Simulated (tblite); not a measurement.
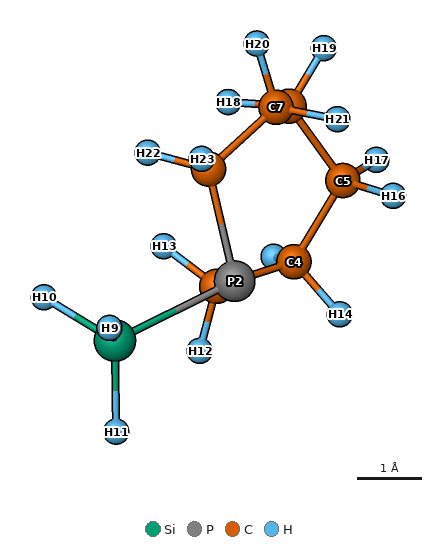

*The input geometry (ball-and-stick view, seen at a tilt; atoms are numbered from 1 in the order of the input).*

Bond lengths as drawn: C–C 1.53 to 1.54 Å, C–H 1.09 to 1.11 Å, C–P 1.82 to 1.84 Å, H–Si 1.48 Å and P–Si 2.24 Å.

**C6H15PSi: geometry relaxation (part 1 of 2)**

C6H15PSi, SMILES [SiH3]P1CCCCCC1, computed with GFN2-xTB geometry optimisation, gas phase (tblite 0.8.0).

Input:
```
{"job": {"kind": "relax", "xc": "GFN2-xTB", "basis": "xTB"}, "charge": 0, "multiplicity": 1}
Si     3.263300     0.110700     0.369900
P      1.100500     0.093600     0.939500
C      0.445300     1.336800    -0.217900
C     -1.017800     1.731800     0.038300
C     -2.040400     0.602400     0.273700
C     -1.839300    -0.673700    -0.551000
C     -0.933300    -1.701400     0.141200
C      0.571500    -1.427300     0.057200
H      3.944700    -1.029200     1.028200
H      3.323000    -0.028600    -1.099900
H      3.845200     1.404500     0.787700
H      1.029500     2.254800    -0.148000
H      0.532000     0.994600    -1.246300
H     -1.055500     2.389900     0.916300
H     -1.358000     2.344200    -0.798900
H     -2.090800     0.360100     1.347100
H     -3.026000     1.019400     0.024000
H     -1.478000    -0.454800    -1.559700
H     -2.820000    -1.139600    -0.662500
H     -1.111900    -2.673600    -0.328400
H     -1.241800    -1.817700     1.196800
H      0.856900    -1.388300    -1.001700
H      1.096300    -2.281700     0.504300
```

The first line tells a small driver script what to run in tblite; the rest is the geometry in Å.

Run as:
```bash
OMP_NUM_THREADS=1 python <driver script> task.json out
```

The program's output:
```
step      E/eV     max force
  0    -673.35596    1.098
  1    -673.39958    0.518
  2    -673.42176    0.209
  3    -673.42909    0.245
  4    -673.43956    0.261
  5    -673.44584    0.179
  6    -673.45039    0.151
  7    -673.45315    0.120
  8    -673.45578    0.134
  9    -673.45794    0.115
 10    -673.45980    0.088
 11    -673.46159    0.096
 12    -673.46366    0.117
 13    -673.46595    0.134
 14    -673.46807    0.102
 15    -673.46986    0.096
 16    -673.47157    0.085
 17    -673.47335    0.095
 18    -673.47510    0.093
 19    -673.47672    0.090
 20    -673.47840    0.091
 21    -673.48051    0.118
 22    -673.48312    0.125
 23    -673.48587    0.133
 24    -673.48833    0.132
 25    -673.49056    0.101
 26    -673.49292    0.138
 27    -673.49524    0.122
 28    -673.49696    0.091
 29    -673.49820    0.092
 30    -673.49932    0.077
 31    -673.50032    0.063
 32    -673.50103    0.051
 33    -673.50151    0.055
 34    -673.50199    0.053
 35    -673.50261    0.053
 36    -673.50332    0.056
 37    -673.50393    0.065
 38    -673.50440    0.062
 39    -673.50484    0.060
 40    -673.50529    0.046
 41    -673.50574    0.045
 42    -673.50600    0.046
 43    -673.50637    0.042
 44    -673.50679    0.046
 45    -673.50722    0.040
 46    -673.50751    0.037
 47    -673.50775    0.029
 48    -673.50801    0.033
 49    -673.50826    0.029
 50    -673.50843    0.022
 51    -673.50853    0.022
 52    -673.50862    0.022
 53    -673.50873    0.022
 54    -673.50883    0.022
 55    -673.50891    0.019
 56    -673.50898    0.016
 57    -673.50906    0.018
 58    -673.50915    0.021
 59    -673.50925    0.024
 60    -673.50936    0.025
 61    -673.50952    0.026
 62    -673.50971    0.028
 63    -673.50987    0.026
 64    -673.50998    0.026
 65    -673.51006    0.022
 66    -673.51013    0.016
 67    -673.51020    0.017
 68    -673.51025    0.019
 69    -673.51028    0.017
 70    -673.51032    0.013
 71    -673.51037    0.014
 72    -673.51040    0.012
 73    -673.51043    0.012
 74    -673.51046    0.011
 75    -673.51049    0.015
 76    -673.51053    0.013
 77    -673.51057    0.011
 78    -673.51058    0.009
```

Trajectory as extended XYZ (Å, eV, eV/Å), 10 of the 79 frames kept, from step=0 to step=78:
```
23
Properties=species:S:1:pos:R:3:forces:R:3 step=0 energy=-673.35596
Si    3.2633    0.1107    0.3699    0.0180  -0.0230  -0.1000
P     1.1005    0.0936    0.9395    0.2560  -0.1300   1.0600
C     0.4453    1.3368   -0.2179   -0.6770   0.5600  -0.5010
C    -1.0178    1.7318    0.0383   -0.1810   0.1350   0.3700
C    -2.0404    0.6024    0.2737   -0.0440   0.2650  -0.0280
C    -1.8393   -0.6737   -0.5510    0.0550  -0.0630   0.3720
C    -0.9333   -1.7014    0.1412   -0.1370  -0.2220   0.1600
C     0.5715   -1.4273    0.0572   -0.3090  -0.4520  -0.3130
H     3.9447   -1.0292    1.0282   -0.1720   0.3090  -0.1850
H     3.3230   -0.0286   -1.0999    0.2300   0.0190   0.1440
H     3.8452    1.4045    0.7877   -0.1040  -0.2990  -0.1010
H     1.0295    2.2548   -0.1480    0.1950   0.0510   0.1310
H     0.5320    0.9946   -1.2463    0.1190  -0.2380  -0.2350
H    -1.0555    2.3899    0.9163    0.0550  -0.1300  -0.0440
H    -1.3580    2.3442   -0.7989    0.0600  -0.0520  -0.1810
H    -2.0908    0.3601    1.3471    0.2450  -0.1020  -0.3280
H    -3.0260    1.0194    0.0240    0.1290  -0.0360   0.0160
H    -1.4780   -0.4548   -1.5597    0.0700   0.0800   0.1570
H    -2.8200   -1.1396   -0.6625   -0.0480  -0.0670  -0.0290
H    -1.1119   -2.6736   -0.3284    0.0230  -0.0440  -0.0710
H    -1.2418   -1.8177    1.1968    0.1520   0.2180  -0.3480
H     0.8569   -1.3883   -1.0017    0.0580   0.0820   0.0250
H     1.0963   -2.2817    0.5043    0.0070   0.1400   0.0310
23
Properties=species:S:1:pos:R:3:forces:R:3 step=9 energy=-673.45794
Si    3.2095    0.1110    0.3536    0.1110   0.0040  -0.0280
P     1.0634    0.0907    0.9885    0.0530  -0.0130   0.0940
C     0.4190    1.3486   -0.2205    0.0050  -0.0120  -0.0090
C    -1.0310    1.7504    0.0314   -0.0450   0.0200  -0.0020
C    -2.0311    0.6102    0.2702    0.0160  -0.0200  -0.0030
C    -1.8363   -0.6761   -0.5410    0.0080   0.0240  -0.0030
C    -0.9413   -1.7196    0.1353   -0.0260   0.0150  -0.0240
C     0.5542   -1.4380    0.0563    0.0010   0.0160   0.0130
H     3.9176   -0.9947    1.0013   -0.0750  -0.0100  -0.0050
H     3.3900   -0.0263   -1.0999   -0.0010   0.0090   0.0300
H     3.8286    1.3701    0.7713   -0.0710   0.0080  -0.0080
H     1.0445    2.2417   -0.1353    0.0130   0.0170   0.0080
H     0.5405    0.9561   -1.2324   -0.0030  -0.0320  -0.0600
H    -1.0590    2.3931    0.9130   -0.0260   0.0600   0.0120
H    -1.3634    2.3522   -0.8193   -0.0030  -0.0180  -0.0400
H    -2.0261    0.3446    1.3303    0.0490   0.0100  -0.0030
H    -3.0220    1.0129    0.0395    0.0100  -0.0320   0.0860
H    -1.4533   -0.4399   -1.5366   -0.0220  -0.0340   0.0230
H    -2.8208   -1.1390   -0.6637    0.0530   0.0420  -0.0570
H    -1.1269   -2.6885   -0.3382   -0.0050  -0.0170   0.0010
H    -1.2279   -1.8030    1.1865   -0.0340  -0.0230  -0.0050
H     0.8698   -1.3560   -0.9881   -0.0120   0.0000  -0.0260
H     1.0973   -2.2736    0.5081    0.0040  -0.0140   0.0040
23
Properties=species:S:1:pos:R:3:forces:R:3 step=17 energy=-673.47335
Si    3.2062    0.1136    0.3435    0.0400   0.0010  -0.0010
P     1.0668    0.0919    0.9973   -0.0520  -0.0330   0.0720
C     0.4158    1.3458   -0.2133   -0.0020   0.0210  -0.0160
C    -1.0346    1.7622    0.0196   -0.0590  -0.0530  -0.0200
C    -2.0106    0.6094    0.2860    0.0020  -0.0730   0.0140
C    -1.8261   -0.6681   -0.5464   -0.0140   0.0180  -0.0280
C    -0.9474   -1.7247    0.1320   -0.0530   0.0320  -0.0200
C     0.5487   -1.4373    0.0685   -0.0300  -0.0060  -0.0220
H     3.8645   -1.0167    1.0025    0.0000   0.0540  -0.0100
H     3.4235   -0.0190   -1.1066   -0.0310   0.0070   0.0540
H     3.7784    1.3933    0.7685   -0.0030  -0.0550   0.0040
H     1.0507    2.2316   -0.1359    0.0200   0.0530  -0.0160
H     0.5357    0.9327   -1.2179    0.0010   0.0310  -0.0580
H    -1.0812    2.4319    0.8828    0.0180   0.0020  -0.0510
H    -1.3658    2.3319   -0.8543    0.0020  -0.0300  -0.0100
H    -1.9378    0.3346    1.3408    0.0240  -0.0130   0.0250
H    -3.0236    0.9894    0.1213    0.0590   0.0140   0.0360
H    -1.4288   -0.4363   -1.5366    0.0270   0.0550   0.0250
H    -2.8123   -1.1151   -0.7031    0.0220   0.0090   0.0390
H    -1.1305   -2.6921   -0.3476    0.0210   0.0250  -0.0150
H    -1.2523   -1.8151    1.1768   -0.0040  -0.0240   0.0250
H     0.8611   -1.3392   -0.9751    0.0090  -0.0380  -0.0490
H     1.0947   -2.2776    0.5074    0.0010   0.0030   0.0230
23
Properties=species:S:1:pos:R:3:forces:R:3 step=26 energy=-673.49292
Si    3.1746    0.1150    0.3641    0.1360   0.0080  -0.0210
P     1.0368    0.0963    0.9902   -0.0550  -0.0170   0.0310
C     0.4201    1.3552   -0.2341   -0.0220   0.0230  -0.0110
C    -1.0359    1.7548   -0.0163   -0.1070  -0.0040  -0.0100
C    -1.9656    0.5954    0.3412   -0.0530  -0.0640  -0.0020
C    -1.8168   -0.6494   -0.5415   -0.0440   0.0040  -0.0390
C    -0.9617   -1.7346    0.1141   -0.0710   0.0010  -0.0430
C     0.5313   -1.4405    0.0659   -0.0230  -0.0360   0.0100
H     3.8354   -1.0123    1.0213    0.0120   0.0240   0.0100
H     3.4087   -0.0056   -1.0818   -0.0260  -0.0090   0.0070
H     3.7390    1.3941    0.7945    0.0170  -0.0200   0.0260
H     1.0460    2.2462   -0.1506    0.0560   0.0270   0.0210
H     0.5528    0.9515   -1.2412    0.0340  -0.0210  -0.0250
H    -1.0991    2.4839    0.7933    0.0380   0.0470   0.0050
H    -1.3944    2.2399   -0.9282   -0.0300   0.0290  -0.0130
H    -1.7898    0.3007    1.3794    0.0570   0.0630   0.0070
H    -2.9915    0.9673    0.2831   -0.0070  -0.0100   0.0040
H    -1.3891   -0.3721   -1.5068   -0.0180  -0.0350  -0.0100
H    -2.8036   -1.0748   -0.7393   -0.0180   0.0290   0.0400
H    -1.1349   -2.6872   -0.3945   -0.0140  -0.0150  -0.0440
H    -1.2849   -1.8554    1.1502    0.0310  -0.0230   0.0260
H     0.8484   -1.3692   -0.9793    0.0500   0.0320   0.0020
H     1.0696   -2.2722    0.5265    0.0590  -0.0340   0.0300
23
Properties=species:S:1:pos:R:3:forces:R:3 step=35 energy=-673.50261
Si    3.1745    0.1178    0.3793    0.0480   0.0030  -0.0050
P     1.0231    0.0974    0.9835   -0.0440   0.0090   0.0180
C     0.4156    1.3619   -0.2481    0.0100  -0.0030  -0.0040
C    -1.0462    1.7586   -0.0435   -0.0420  -0.0010   0.0140
C    -1.9490    0.5944    0.3613   -0.0150  -0.0360   0.0090
C    -1.8259   -0.6447   -0.5347   -0.0060   0.0110  -0.0160
C    -0.9716   -1.7463    0.0958   -0.0200   0.0150  -0.0140
C     0.5243   -1.4489    0.0645   -0.0020   0.0100   0.0040
H     3.8448   -1.0021    1.0406   -0.0160   0.0120  -0.0080
H     3.3878   -0.0053   -1.0700    0.0130   0.0040   0.0250
H     3.7457    1.3892    0.8256   -0.0090  -0.0200  -0.0080
H     1.0465    2.2486   -0.1467    0.0160   0.0230   0.0080
H     0.5701    0.9639   -1.2543    0.0020  -0.0290  -0.0280
H    -1.1020    2.5142    0.7416   -0.0160   0.0300   0.0330
H    -1.4268    2.2133   -0.9624    0.0380  -0.0030  -0.0320
H    -1.7037    0.3116    1.3889    0.0110   0.0020   0.0010
H    -2.9836    0.9471    0.3611    0.0300   0.0180  -0.0010
H    -1.3983   -0.3647   -1.4990   -0.0380  -0.0140  -0.0260
H    -2.8219   -1.0505   -0.7301    0.0260  -0.0100   0.0450
H    -1.1475   -2.6847   -0.4390    0.0250   0.0020  -0.0150
H    -1.2909   -1.8932    1.1299   -0.0030  -0.0190   0.0120
H     0.8653   -1.3771   -0.9731   -0.0070   0.0080  -0.0220
H     1.0650   -2.2734    0.5388    0.0000  -0.0150   0.0100
```

Time and hardware: the GFN2-xTB geometry optimisation behind this (23 atoms in its input) took 1.2 s on one thread of Arm Neoverse N1, with a peak memory of 0.18 GiB. The host was shared, so the time is rough.
